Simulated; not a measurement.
# Stretching the linear Mo chain, moments started antiparallel, part 2 of 3

Does stretching change the magnetism or the channel count of the linear Mo chain, moments started antiparallel?

DFT PBE, plane waves, PAW; relaxation of a chain's period (the session's first sound run).

So far, absolute moment (μB): step 2 (relaxation of atoms and period) 5.75.

### 3. The chain at a fixed length, period over the relaxed period 0.88, k-mesh 1×1×20

This step: DFT PBE, plane waves, PAW; channels and complex bands of a perfect chain.

The period is set to 0.88 times the relaxed one: shorter bonds widen the bands.

The cell differs from the one that the last finished run ended in (c 4.670 → 4.110 Å).

File input.yaml:

```yaml
crystal:
  lattice:
    - [7.5, 0.0, 0.0]
    - [0.0, 7.5, 0.0]
    - [0.0, 0.0, 4.1098787939]
  atoms:
    - { symbol: Mo, position: [0.5, 0.5, 0.0], spin: 1.75 }
    - { symbol: Mo, position: [0.5, 0.5, 0.5], spin: -1.75 }
magnetization:
  spin_polarized: true
kpoints:
  mp_grid: { grid: [1, 1, 20] }
scf:
  occupations: { method: fermi_dirac, width: 0.05 }
hamiltonian:
  xc: pbe
output:
  transmission:
    e_range: [-2, 2]
    de: 0.035
    kmesh: [1, 1]
    reduced_basis: true
    leads: [[0, 0]]
  stress: true
```

Launch:

```
dft run input.yaml --threads 4 --pin off --max-ram 8192MiB --backend cpu --events-out ev --progress --plain --runs-dir out
```

Numbers of over 12 decimals in the logs are rounded to 6 here.

The program printed:

```text
[...]
Crystal: 2 atoms, lattice volume = 231.181 Å³
Basis set: ecut = 420 eV, 4509 PW (Γ)
Bands: 20, of which v1, the nominal top of the filled ones, is band 14 counted from 1 (13 counted from 0)
Symmetry: 16 space group operations
[...]
k-points: 11 of 20
[...]
Starting moments: Σ|m| = 3.5 μB on 2 of 2 sites
[...]
SCF iter   1: F=—  HF=-9901.195837 eV  |F-HF|=—  |Δ(HF+E_count)|=         —  Δρ=1.51e-2 (↑1.51e-2 ↓1.51e-2)  dr2=1.17e0  dr2_m=2.34e-1  M=0.000 μB ∫|m|=1.753 μB  β_m=0.30  ethr=3.10e-3  ⟨swp⟩=6.5  Hψ=1140  notcnv=0
[...]
spin=Collinear: LDOS preconditioning applied to the charge; magnetization (m = ρ↑ − ρ↓) channel mixes plain (no charge-response kernel on spin).
SCF iter   2: F=—  HF=-9901.725220 eV  |F-HF|=—  |Δ(HF+E_count)|=   5.29e-1  Δρ=8.96e-3 (↑8.96e-3 ↓8.96e-3)  dr2=3.70e-1  dr2_m=7.66e-2  M=0.000 μB ∫|m|=2.056 μB  β_m=0.47  ethr=3.10e-3  ⟨swp⟩=2.0  Hψ=358  notcnv=0  defer=9
[...]
SCF iter  11: F=-9902.418783 eV  HF=-9902.418783 eV  |F-HF|=2.55e-11  |Δ(HF+E_count)|=   3.27e-9  Δρ=8.82e-8 (↑8.82e-8 ↓8.82e-8)  dr2=6.97e-11  dr2_m=5.07e-12  M=0.000 μB ∫|m|=3.035 μB  ethr=9.08e-12  ⟨swp⟩=4.8  Hψ=729  notcnv=0
SCF 1 converged in 11 iterations: F = -9902.418783 eV  dr2 = 6.97e-11
[...]
transmission: 12 of 72 steps passed
transmission: 18 of 72 steps passed
[...]
transmission: 72 of 72 steps passed
SCF converged after 11 iterations
Magnetization: 0.0000 μB (14.0000 up, 14.0000 down)
Absolute magnetization: 3.0348 μB (∫|ρ↑−ρ↓|, with the PAW one-centre terms)
[...]
Per-site moments (μB) at R_I (Å): [(0.753149, 0.847663), (-0.753149, 0.847663)]
Free energy (F): -9902.418783 eV
[...]
Internal energy: -9902.404908 eV  (E = F + TS)
E sigma→0 (E₀):  -9902.411846 eV
Entropy (-TS):   -0.013875 eV (-6.937 meV/atom)
Fermi energy:    -0.768284 eV
[...]
--- Stress (GPa, compression-positive) ---
       -0.291466       0.000000       0.000000
        0.000000      -0.291466       0.000000
        0.000000       0.000000      14.224336
  P = ⅓ Tr σ = 4.5471 GPa (45.471 kbar)
--- Band table (eV; the first three rows and the last of 22) ---
  k-point 0 ↑: bands = [... 10 lower, -5.6065, -2.5724, -2.3106, -2.2921, 1.2615, 1.2615, 1.2637, 1.2726, ... 2 higher]
  k-point 1 ↑: bands = [... 10 lower, -5.5659, -2.5451, -2.2967, -2.2783, 1.2357, 1.2447, 1.2572, 1.2572, ... 2 higher]
  k-point 2 ↑: bands = [... 10 lower, -5.4448, -2.4617, -2.2552, -2.2373, 1.1538, 1.1631, 1.2384, 1.2384, ... 2 higher]
  k-point 10 ↓: bands = [... 10 lower, -1.7332, -1.7332, -1.6088, -1.4190, -1.4133, -0.6508, -0.1578, -0.1360, ... 2 higher]
--- Transmission ---
  basis      : 497 plane waves across, 6 finite elements along
  points     : 1, standing for a mesh of 1 x 1
  filling    : by the input's occupations and mesh, since the crystals that have channels conduct as metals do. If one of these is a semiconductor, that mesh has misplaced its level
  energies   : 115 from -2.000000 to 1.990000 eV about the Fermi level, 0.035000 eV apart; the leads are filled to 0.000000 eV, and channels, transmission and decay are at -0.005000 eV
  crystal 0  : Mo2, at the sites [0, 0], period 4.1099 Å: whole cells are its period
    offset         : up to 0.0000 Å between an atom of the period and one for which it stands
    filled         : 122.6 meV over the level at which it is neutral
    channels       : 3.000000e0 up, 3.000000e0 down
    conductance    : 4.1468e14 S/m² at 300 K; may be off by some 0.0 % by where its bands' edges are placed, 0.3 % from the distance to neutral
```

It took 36 s on 4 threads of Arm Neoverse V2, shared host; peak memory 0.64 GiB.

The column dr2 measures how far the density is from self-consistency, as an energy; F and HF (Harris–Foulkes) agree once it is small.

This step gave:

- energy at zero smearing: -9902.4118 eV
- absolute moment: 3.035 μB
- channels at the energy nearest the Fermi level, spin up: 3
- channels at the energy nearest the Fermi level, spin down: 3
- conductance of the lead as this run defines it: 3.011 G₀
- band gap: 0 eV

The open channels of the lead by energy, zero at the Fermi level:

```tsv
energy (eV)	spin up	spin down
-2.0000	3	3
-1.7550	4	4
-1.5100	6	6
-1.2650	4	4
-0.9850	4	4
-0.7400	5	5
-0.4950	3	3
-0.2500	3	3
-0.0050	3	3
0.2400	4	4
0.4850	4	4
0.7650	4	4
1.0100	6	6
1.2550	6	6
1.5000	6	6
1.7450	6	6
```

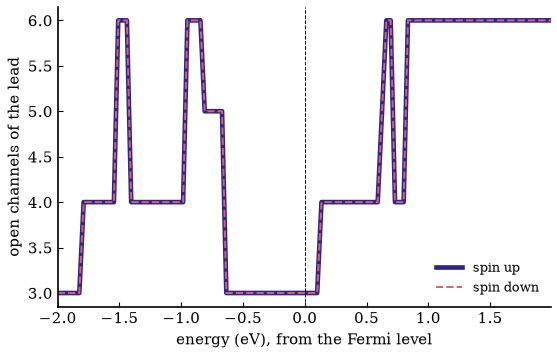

Open channels of the lead, plotted against energy.

Site moment by atom:

```tsv
atom	site moment (μB)
Mo1	0.753
Mo2	-0.753
```

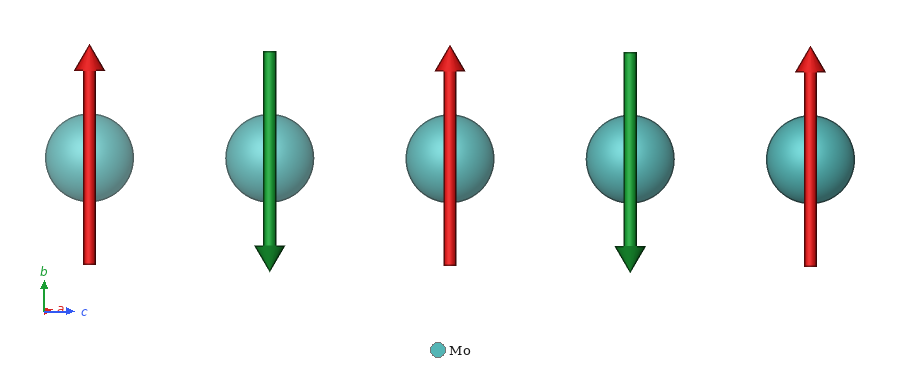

Site moment as arrows, the longest 0.753 μB. Up and down stand for the sign. Arrows give size and sign along the axis of quantisation, drawn up and down the page. The two directions have two colours. 1×1×2 cells are drawn. Some periodic images of atoms are drawn too.

At the computed energy nearest the Fermi level there are 3 spin-up and 3 spin-down channels, and the thermal average gives 3.01 G₀.

### 4. At a set period, period over the relaxed period 0.92, k-mesh 1×1×19

The period is set to 0.92 times the relaxed one: shorter bonds widen the bands.

The cell differs from the one that the last finished run ended in (c 4.110 → 4.297 Å).

input.yaml, as its differences from that of step 3:

```diff
@@ -4,3 +4,3 @@
     - [0.0, 7.5, 0.0]
-    - [0.0, 0.0, 4.1098787939]
+    - [0.0, 0.0, 4.2966914664]
   atoms:
@@ -11,3 +11,3 @@
 kpoints:
-  mp_grid: { grid: [1, 1, 20] }
+  mp_grid: { grid: [1, 1, 19] }
 scf:
```

The program printed:

```text
[...]
Crystal: 2 atoms, lattice volume = 241.689 Å³
Basis set: ecut = 420 eV, 4679 PW (Γ)
Bands: 20, of which v1, the nominal top of the filled ones, is band 14 counted from 1 (13 counted from 0)
Symmetry: 16 space group operations
[...]
k-points: 10 of 19
[...]
Starting moments: Σ|m| = 3.5 μB on 2 of 2 sites
[...]
--- Transmission ---
  basis      : 497 plane waves across, 6 finite elements along
  points     : 1, standing for a mesh of 1 x 1
[...]
crystal 0  : Mo2, at the sites [0, 0], period 4.2967 Å: whole cells are its period
[...]
filled         : 45.2 meV over the level at which it is neutral
    channels       : 3.000000e0 up, 3.000000e0 down
[...]
[key lines of the parts left out:]
SCF converged after 11 iterations
Magnetization: 0.0000 μB (14.0000 up, 14.0000 down)
Free energy (F): -9903.060177 eV
Fermi energy:    -1.154247 eV
P = ⅓ Tr σ = 2.0220 GPa (20.220 kbar)
```

Run time: 26 s. Hardware: 4 threads; peak memory 0.58 GiB.

At the computed energy nearest the Fermi level there are 3 spin-up and 3 spin-down channels, and the thermal average gives 3.00 G₀.

### 5. At a set period, period over the relaxed period 0.96, k-mesh 1×1×18

The period is set to 0.96 times the relaxed one: shorter bonds widen the bands.

The cell differs from the one that the last finished run ended in (c 4.297 → 4.484 Å).

input.yaml, as its differences from that of step 4:

```diff
@@ -4,3 +4,3 @@
     - [0.0, 7.5, 0.0]
-    - [0.0, 0.0, 4.2966914664]
+    - [0.0, 0.0, 4.4835041388]
   atoms:
@@ -11,3 +11,3 @@
 kpoints:
-  mp_grid: { grid: [1, 1, 19] }
+  mp_grid: { grid: [1, 1, 18] }
 scf:
```

The program printed:

```text
[...]
Crystal: 2 atoms, lattice volume = 252.197 Å³
Basis set: ecut = 420 eV, 4959 PW (Γ)
Bands: 20, of which v1, the nominal top of the filled ones, is band 14 counted from 1 (13 counted from 0)
Symmetry: 16 space group operations
[...]
k-points: 10 of 18
[...]
Starting moments: Σ|m| = 3.5 μB on 2 of 2 sites
[...]
--- Transmission ---
  basis      : 497 plane waves across, 6 finite elements along
  points     : 1, standing for a mesh of 1 x 1
[...]
crystal 0  : Mo2, at the sites [0, 0], period 4.4835 Å: whole cells are its period
[...]
filled         : 6.5 meV over the level at which it is neutral
    channels       : 3.000000e0 up, 3.000000e0 down
[...]
[key lines of the parts left out:]
SCF converged after 10 iterations
Magnetization: 0.0000 μB (14.0000 up, 14.0000 down)
Free energy (F): -9903.306919 eV
Fermi energy:    -1.351905 eV
P = ⅓ Tr σ = 0.4867 GPa (4.867 kbar)
```

Wall time 26 s (4 threads); peak memory 0.57 GiB; 90 s of CPU time.

At the computed energy nearest the Fermi level there are 3 spin-up and 3 spin-down channels, and the thermal average gives 3.00 G₀.

### 6. At a set period, period over the relaxed period 1, k-mesh 1×1×18

The period is set to 1.0 times the relaxed one, as the point of reference.

input.yaml, as its differences from that of step 5:

```diff
@@ -4,3 +4,3 @@
     - [0.0, 7.5, 0.0]
-    - [0.0, 0.0, 4.4835041388]
+    - [0.0, 0.0, 4.6703168113]
   atoms:
```

The program printed:

```text
[...]
Crystal: 2 atoms, lattice volume = 262.705 Å³
Basis set: ecut = 420 eV, 5135 PW (Γ)
Bands: 20, of which v1, the nominal top of the filled ones, is band 14 counted from 1 (13 counted from 0)
Symmetry: 16 space group operations
[...]
k-points: 10 of 18
[...]
Starting moments: Σ|m| = 3.5 μB on 2 of 2 sites
[...]
--- Transmission ---
  basis      : 497 plane waves across, 6 finite elements along
  points     : 1, standing for a mesh of 1 x 1
[...]
crystal 0  : Mo2, at the sites [0, 0], period 4.6703 Å: whole cells are its period
[...]
filled         : 10.6 meV under the level at which it is neutral
    channels       : 3.000000e0 up, 3.000000e0 down
[...]
[key lines of the parts left out:]
SCF converged after 10 iterations
Magnetization: 0.0000 μB (14.0000 up, 14.0000 down)
Free energy (F): -9903.331160 eV
Fermi energy:    -1.344705 eV
P = ⅓ Tr σ = -0.2596 GPa (-2.596 kbar)
```

It took 21 s on 4 threads; peak memory 0.52 GiB; 72 s of CPU time.

At the computed energy nearest the Fermi level there are 3 spin-up and 3 spin-down channels, and the thermal average gives 2.60 G₀.

For the conductance of the lead as this run defines it, step 5 gave 3.00 G₀; this run, with period over the relaxed period 1, gives 2.60 G₀ (-13 %).

### 7. At a set period, period over the relaxed period 1.04, k-mesh 1×1×17

The period is set to 1.04 times the relaxed one: longer bonds narrow the bands.

The cell differs from the one that the last finished run ended in (c 4.670 → 4.857 Å).

input.yaml, as its differences from that of step 6:

```diff
@@ -4,3 +4,3 @@
     - [0.0, 7.5, 0.0]
-    - [0.0, 0.0, 4.6703168113]
+    - [0.0, 0.0, 4.8571294837]
   atoms:
@@ -11,3 +11,3 @@
 kpoints:
-  mp_grid: { grid: [1, 1, 18] }
+  mp_grid: { grid: [1, 1, 17] }
 scf:
```

The program printed:

```text
[...]
Crystal: 2 atoms, lattice volume = 273.214 Å³
Basis set: ecut = 420 eV, 5321 PW (Γ)
Bands: 20, of which v1, the nominal top of the filled ones, is band 14 counted from 1 (13 counted from 0)
Symmetry: 16 space group operations
[...]
k-points: 9 of 17
[...]
Starting moments: Σ|m| = 3.5 μB on 2 of 2 sites
[...]
crystal 0  : Mo2, at the sites [0, 0], period 4.8571 Å: whole cells are its period
[...]
filled         : 0.1 meV under the level at which it is neutral
    channels       : 0.000000e0 up, 0.000000e0 down
[...]
slowest decay  : 0.0265 /Å at (0.0000, 0.0000)
[key lines of the parts left out:]
SCF converged after 9 iterations
Magnetization: 0.0000 μB (14.0000 up, 14.0000 down)
Free energy (F): -9903.281442 eV
Fermi energy:    -1.371329 eV
P = ⅓ Tr σ = -0.5733 GPa (-5.733 kbar)
```

It took 67 s on 4 threads; peak memory 0.75 GiB; 3.9 min of CPU time.

At the computed energy nearest the Fermi level there are 0 spin-up and 0 spin-down channels, and the thermal average gives 0.0257 G₀. The change of length costs 0.041 eV a cell and leaves an absolute moment of 6.64 μB a cell.

Between step 3 and this run (period over the relaxed period 1.04 and k-mesh 1×1×17) the value for the conductance of the lead as this run defines it moves from 3.01 G₀ to 0.0257 G₀ (-99 %).

### 8. The chain at a fixed length, period over the relaxed period 1.08, k-mesh 1×1×16

The period is set to 1.08 times the relaxed one: longer bonds narrow the bands.

The cell differs from the one that the last finished run ended in (c 4.857 → 5.044 Å).

input.yaml, as its differences from that of step 7:

```diff
@@ -4,3 +4,3 @@
     - [0.0, 7.5, 0.0]
-    - [0.0, 0.0, 4.8571294837]
+    - [0.0, 0.0, 5.0439421562]
   atoms:
@@ -11,3 +11,3 @@
 kpoints:
-  mp_grid: { grid: [1, 1, 17] }
+  mp_grid: { grid: [1, 1, 16] }
 scf:
```

The program printed:

```text
[...]
Crystal: 2 atoms, lattice volume = 283.722 Å³
Basis set: ecut = 420 eV, 5561 PW (Γ)
Bands: 20, of which v1, the nominal top of the filled ones, is band 14 counted from 1 (13 counted from 0)
Symmetry: 16 space group operations
[...]
k-points: 9 of 16
[...]
Starting moments: Σ|m| = 3.5 μB on 2 of 2 sites
[...]
--- Transmission ---
  basis      : 497 plane waves across, 7 finite elements along
  points     : 1, standing for a mesh of 1 x 1
[...]
crystal 0  : Mo2, at the sites [0, 0], period 5.0439 Å: whole cells are its period
[...]
filled         : 0.1 meV over the level at which it is neutral
    channels       : 0.000000e0 up, 0.000000e0 down
[...]
slowest decay  : 0.0454 /Å at (0.0000, 0.0000)
[key lines of the parts left out:]
SCF converged after 9 iterations
Magnetization: 0.0000 μB (14.0000 up, 14.0000 down)
Free energy (F): -9903.151225 eV
Fermi energy:    -1.443028 eV
P = ⅓ Tr σ = -1.0712 GPa (-10.712 kbar)
```

The job ended after 75 s (4 threads; peak memory 0.75 GiB; 4.3 min of CPU time).

At the computed energy nearest the Fermi level there are 0 spin-up and 0 spin-down channels, and the thermal average gives 9.4e-7 G₀. The change of length costs 0.170 eV a cell and leaves an absolute moment of 7.23 μB a cell.

Between step 3 and this run (period over the relaxed period 1.08 and k-mesh 1×1×16) the value for the conductance of the lead as this run defines it moves from 3.01 G₀ to 9.4e-7 G₀ (-100 %).

### 9. At a set period, period over the relaxed period 1.13, k-mesh 1×1×16

The period is set to 1.13 times the relaxed one: longer bonds narrow the bands.

The cell differs from the one that the last finished run ended in (c 5.044 → 5.277 Å).

input.yaml, as its differences from that of step 8:

```diff
@@ -4,3 +4,3 @@
     - [0.0, 7.5, 0.0]
-    - [0.0, 0.0, 5.0439421562]
+    - [0.0, 0.0, 5.2774579968]
   atoms:
```

The program printed:

```text
[...]
Crystal: 2 atoms, lattice volume = 296.857 Å³
Basis set: ecut = 420 eV, 5817 PW (Γ)
Bands: 20, of which v1, the nominal top of the filled ones, is band 14 counted from 1 (13 counted from 0)
Symmetry: 16 space group operations
[...]
k-points: 9 of 16
[...]
Starting moments: Σ|m| = 3.5 μB on 2 of 2 sites
[...]
--- Transmission ---
  basis      : 497 plane waves across, 7 finite elements along
  points     : 1, standing for a mesh of 1 x 1
[...]
crystal 0  : Mo2, at the sites [0, 0], period 5.2775 Å: whole cells are its period
[...]
filled         : 0.1 meV under the level at which it is neutral
    channels       : 0.000000e0 up, 0.000000e0 down
[...]
slowest decay  : 0.0544 /Å at (0.0000, 0.0000)
[key lines of the parts left out:]
SCF converged after 9 iterations
Magnetization: 0.0000 μB (14.0000 up, 14.0000 down)
Free energy (F): -9902.888742 eV
Fermi energy:    -1.674818 eV
P = ⅓ Tr σ = -1.3745 GPa (-13.745 kbar)
```

Run time: 68 s. Hardware: 4 threads; peak memory 0.74 GiB.

At the computed energy nearest the Fermi level there are 0 spin-up and 0 spin-down channels, and the thermal average gives 1.8e-7 G₀. The change of length costs 0.433 eV a cell and leaves an absolute moment of 7.87 μB a cell.

For the absolute moment, step 8 gave 7.23 μB; this run, with period over the relaxed period 1.13, gives 7.87 μB (+9 %).

### 10. At a set period, period over the relaxed period 1.2, k-mesh 1×1×15

The period is set to 1.2 times the relaxed one: longer bonds narrow the bands.

The cell differs from the one that the last finished run ended in (c 5.277 → 5.604 Å).

input.yaml, as its differences from that of step 9:

```diff
@@ -4,3 +4,3 @@
     - [0.0, 7.5, 0.0]
-    - [0.0, 0.0, 5.2774579968]
+    - [0.0, 0.0, 5.6043801735]
   atoms:
@@ -11,3 +11,3 @@
 kpoints:
-  mp_grid: { grid: [1, 1, 16] }
+  mp_grid: { grid: [1, 1, 15] }
 scf:
```

The program printed:

```text
[...]
Crystal: 2 atoms, lattice volume = 315.246 Å³
Basis set: ecut = 420 eV, 6195 PW (Γ)
Bands: 20, of which v1, the nominal top of the filled ones, is band 14 counted from 1 (13 counted from 0)
Symmetry: 16 space group operations
[...]
k-points: 8 of 15
[...]
Starting moments: Σ|m| = 3.5 μB on 2 of 2 sites
[...]
--- Transmission ---
  basis      : 497 plane waves across, 7 finite elements along
  points     : 1, standing for a mesh of 1 x 1
[...]
crystal 0  : Mo2, at the sites [0, 0], period 5.6044 Å: whole cells are its period
[...]
filled         : 0.1 meV under the level at which it is neutral
    channels       : 0.000000e0 up, 0.000000e0 down
[...]
slowest decay  : 0.0660 /Å at (0.0000, 0.0000)
[key lines of the parts left out:]
SCF converged after 9 iterations
Magnetization: 0.0000 μB (14.0000 up, 14.0000 down)
Free energy (F): -9902.452867 eV
Fermi energy:    -1.827273 eV
P = ⅓ Tr σ = -1.4512 GPa (-14.512 kbar)
```

The job ended after 55 s (4 threads; peak memory 0.7 GiB).

At the computed energy nearest the Fermi level there are 0 spin-up and 0 spin-down channels, and the thermal average gives 4.4e-7 G₀. The change of length costs 0.869 eV a cell and leaves an absolute moment of 8.64 μB a cell.

Between step 3 and this run (period over the relaxed period 1.2 and k-mesh 1×1×15) the value for the conductance of the lead as this run defines it moves from 3.01 G₀ to 4.4e-7 G₀ (-100 %).

### 11. At a set period, period over the relaxed period 1.3, k-mesh 1×1×14

The period is set to 1.3 times the relaxed one: longer bonds narrow the bands.

The cell differs from the one that the last finished run ended in (c 5.604 → 6.071 Å).

input.yaml, as its differences from that of step 10:

```diff
@@ -4,3 +4,3 @@
     - [0.0, 7.5, 0.0]
-    - [0.0, 0.0, 5.6043801735]
+    - [0.0, 0.0, 6.0714118547]
   atoms:
@@ -11,3 +11,3 @@
 kpoints:
-  mp_grid: { grid: [1, 1, 15] }
+  mp_grid: { grid: [1, 1, 14] }
 scf:
```

The program printed:

```text
[...]
Crystal: 2 atoms, lattice volume = 341.517 Å³
Basis set: ecut = 420 eV, 6669 PW (Γ)
Bands: 20, of which v1, the nominal top of the filled ones, is band 14 counted from 1 (13 counted from 0)
Symmetry: 16 space group operations
[...]
k-points: 8 of 14
[...]
Starting moments: Σ|m| = 3.5 μB on 2 of 2 sites
[...]
--- Transmission ---
  basis      : 497 plane waves across, 8 finite elements along
  points     : 1, standing for a mesh of 1 x 1
[...]
crystal 0  : Mo2, at the sites [0, 0], period 6.0714 Å: whole cells are its period
[...]
filled         : 0.1 meV under the level at which it is neutral
    channels       : 0.000000e0 up, 0.000000e0 down
[...]
slowest decay  : 0.0826 /Å at (0.0000, 0.0000)
[key lines of the parts left out:]
SCF converged after 10 iterations
Magnetization: 0.0000 μB (14.0000 up, 14.0000 down)
Free energy (F): -9901.847887 eV
Fermi energy:    -1.967257 eV
P = ⅓ Tr σ = -1.2975 GPa (-12.975 kbar)
```

Wall time 60 s (4 threads); peak memory 0.72 GiB.

Open channels of the lead against energy, zero at the Fermi level:

```tsv
energy (eV)	spin up	spin down
-2.000	1	1
-1.790	1	1
-1.615	1	1
-1.405	1	1
-1.195	1	1
-0.985	1	1
-0.810	3	3
-0.600	0	0
-0.390	0	0
-0.215	0	0
-0.005	0	0
0.205	0	0
0.415	1	1
0.590	1	1
0.800	1	1
1.010	1	1
1.185	1	1
1.395	1	1
1.605	1	1
1.815	3	3
```

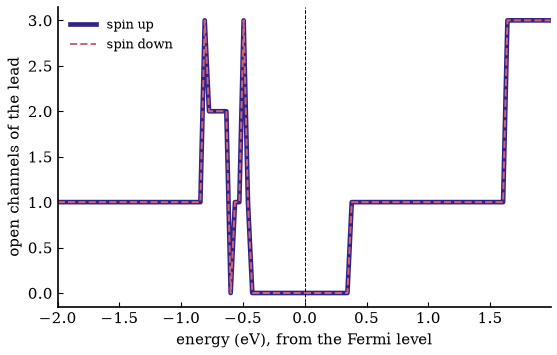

Open channels of the lead, plotted against energy.

At the computed energy nearest the Fermi level there are 0 spin-up and 0 spin-down channels, and the thermal average gives 4.9e-7 G₀. The change of length costs 1.474 eV a cell and leaves an absolute moment of 9.48 μB a cell.

(Continued in part 3 of 3.)

[Logs are printed without paths, hosts, clocks, repeated set-up lines and the standing remarks that a program may print on its own settings, such as how far it seeks lower states.]

[Hosts, paths, dates, database ids (printed as entryN), source tags and the programs' standing remarks are cut or masked in the printed files.]
